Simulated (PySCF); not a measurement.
Run report: C5H10GeSSi, NMR shielding calculation

- system: C5H10GeSSi
- method: GIAO OLYP/pcSseg-1 NMR shielding, non-relativistic, IEF-PCM cyclohexane (PySCF 2.14.0)

The geometry comes from this level: GFN1-xTB. Figures and captions count atoms from 1; the log counts them from 0 in places.

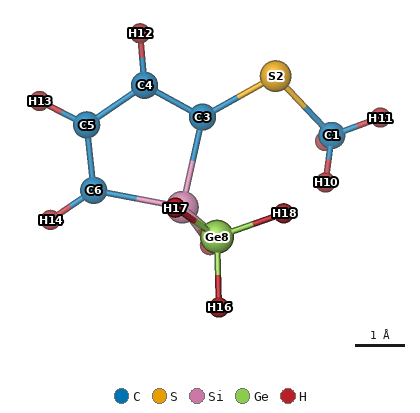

*The structure (ball-and-stick view, seen at a tilt; atoms are numbered from 1 in the order of the input). Sticks mark near contacts.*

Bond lengths as drawn: C–C 1.37 to 1.45 Å, C–H 1.08 to 1.09 Å, C–S 1.74 to 1.81 Å, C–Si 1.86 to 1.90 Å, Ge–H 1.50 Å, Ge–Si 2.36 Å and H–Si 1.46 Å.

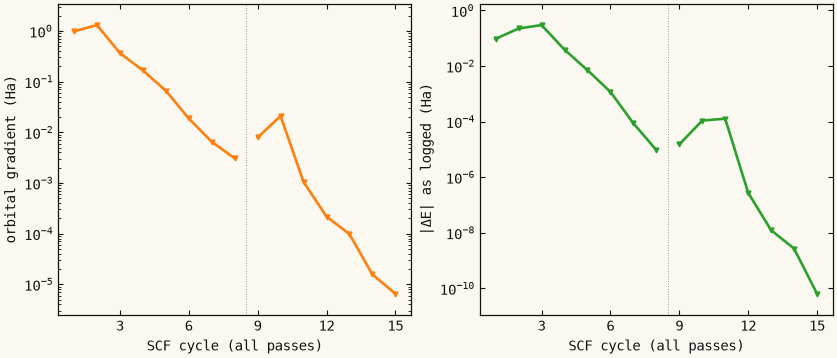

*Convergence of the self-consistent field: orbital gradient and size of the energy change against the SCF cycle. The dotted line marks the change from a coarse to the final integration grid.*

The first 8 cycles use a coarse grid, the final grid takes over at cycle 9, and the field converges after 15 cycles in all.

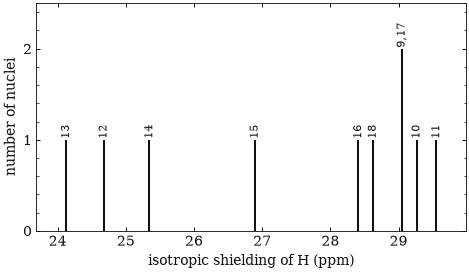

*Isotropic shieldings of the hydrogen nuclei in this fixed geometry, labelled by atom number; shielding grows to the right, so chemical shift grows to the left.*

The least shielded is H13 (24.1 ppm), the most shielded H11 (29.6 ppm).

These pictures come from the run below.

**The input**
```
{"job": {"xc": "OLYP", "basis": "pcSseg-1", "solvent": "cyclohexane", "kind": "nmr", "pop": false}, "charge": 0, "multiplicity": 1}
C      2.666215    -0.903315     0.049267
S      2.093484     0.607246     0.864631
C      0.584226     0.859470     0.033660
C     -0.087295     2.045374     0.147396
C     -1.374639     2.118977    -0.517052
C     -1.852502     0.998593    -1.136250
Si    -0.633102    -0.363503    -0.767738
Ge    -1.203174    -1.677573     1.102415
H      2.916818    -0.706682    -0.991592
H      1.908092    -1.689561     0.098193
H      3.555676    -1.233887     0.579095
H      0.300483     2.915369     0.668410
H     -1.904692     3.068228    -0.520356
H     -2.800764     1.058762    -1.659931
H     -0.144440    -1.098654    -1.929324
H     -2.009388    -2.918661     0.872077
H     -1.999330    -0.910080     2.111242
H     -0.024429    -2.163786     1.888459
```

The first line tells a small driver script what to run in PySCF; the rest is the geometry in Å.

Run as:
```bash
OMP_NUM_THREADS=1 python <driver script> task.json out
```

**Log**
```
coarse grid: 70768 points
cycle   1  E = -2961.3275618058  dE =  9.446e-02  |g| = 9.823e-01  |ddm| = 4.271e+00
cycle   2  E = -2961.1049386009  dE =  2.226e-01  |g| = 1.308e+00  |ddm| = 1.911e+00
cycle   3  E = -2961.4004305544  dE = -2.955e-01  |g| = 3.668e-01  |ddm| = 1.713e+00
cycle   4  E = -2961.4389490243  dE = -3.852e-02  |g| = 1.666e-01  |ddm| = 6.711e-01
cycle   5  E = -2961.4459940095  dE = -7.045e-03  |g| = 6.624e-02  |ddm| = 2.369e-01
cycle   6  E = -2961.4471618084  dE = -1.168e-03  |g| = 1.879e-02  |ddm| = 8.398e-02
cycle   7  E = -2961.4472482405  dE = -8.643e-05  |g| = 6.502e-03  |ddm| = 2.602e-02
cycle   8  E = -2961.4472576325  dE = -9.392e-06  |g| = 3.061e-03  |ddm| = 9.116e-03
final grid: 146472 points
cycle   9  E = -2961.4472672669  dE =  1.492e-05  |g| = 7.906e-03  |ddm| = 1.322e-02
cycle  10  E = -2961.4471588133  dE =  1.085e-04  |g| = 2.102e-02  |ddm| = 2.811e-02
cycle  11  E = -2961.4472851237  dE = -1.263e-04  |g| = 1.047e-03  |ddm| = 2.006e-02
cycle  12  E = -2961.4472853969  dE = -2.732e-07  |g| = 2.176e-04  |ddm| = 1.166e-03
cycle  13  E = -2961.4472854092  dE = -1.227e-08  |g| = 9.761e-05  |ddm| = 3.506e-04
cycle  14  E = -2961.4472854118  dE = -2.677e-09  |g| = 1.562e-05  |ddm| = 1.217e-04
cycle  15  E = -2961.4472854119  dE = -6.366e-11  |g| = 6.514e-06  |ddm| = 2.869e-05
converged SCF energy = -2961.4472854119

GIAO shielding tensors (ppm)
atom      isotropic    diamagn.    paramagn.     s11        s22        s33       span
  0 C      157.514     249.569     -92.055    137.961    153.680    180.899     42.938
  1 S      426.695    1057.546    -630.852    248.617    406.178    625.288    376.671
  2 C       27.706     264.061    -236.355    -44.960     -3.111    131.188    176.148
  3 C       46.727     249.623    -202.896    -46.592     53.914    132.859    179.450
  4 C       27.674     252.505    -224.831    -80.705     29.310    134.418    215.122
  5 C       61.137     259.996    -198.859    -33.083     51.548    164.945    198.028
  6 Si     393.019     882.943    -489.923    334.657    397.935    446.466    111.809
  7 Ge    1605.146    2757.614   -1152.469   1558.493   1570.229   1686.716    128.223
  8 H       29.036      29.724      -0.688     25.187     26.308     35.614     10.427
  9 H       29.263      31.793      -2.529     23.916     30.127     33.748      9.832
 10 H       29.553      28.192       1.361     24.949     26.346     37.365     12.416
 11 H       24.673      32.317      -7.644     21.976     23.043     29.000      7.024
 12 H       24.122      30.081      -5.959     22.441     22.846     27.080      4.639
 13 H       25.345      30.394      -5.049     24.045     25.458     26.531      2.487
 14 H       26.891      29.376      -2.485     22.875     25.281     32.516      9.642
 15 H       28.408      29.213      -0.805     21.876     22.341     41.008     19.132
 16 H       29.055      30.063      -1.008     22.382     24.225     40.559     18.176
 17 H       28.622      30.241      -1.619     21.510     24.969     39.388     17.877
```

**Summary**

- outcome: converged
- total energy: −2961.447285 hartree
- HOMO: −4.69 eV
- LUMO: −2.19 eV
- dipole moment: 1.28 D
- isotropic shielding, C: 27.7 to 157.5 ppm
- isotropic shielding, S: 426.7 ppm
- isotropic shielding, Si: 393.0 ppm
- isotropic shielding, Ge: 1605.1 ppm
- isotropic shielding, H: 24.1 to 29.6 ppm
- hardware: 1 CPU thread, shared host
- wall time: 32 s
- peak memory: 1.2 GiB

Spin–orbit coupling is left out, which matters for the heavy atoms.

Hardware used: one thread of AMD EPYC 7B13. The machine was shared with other jobs.
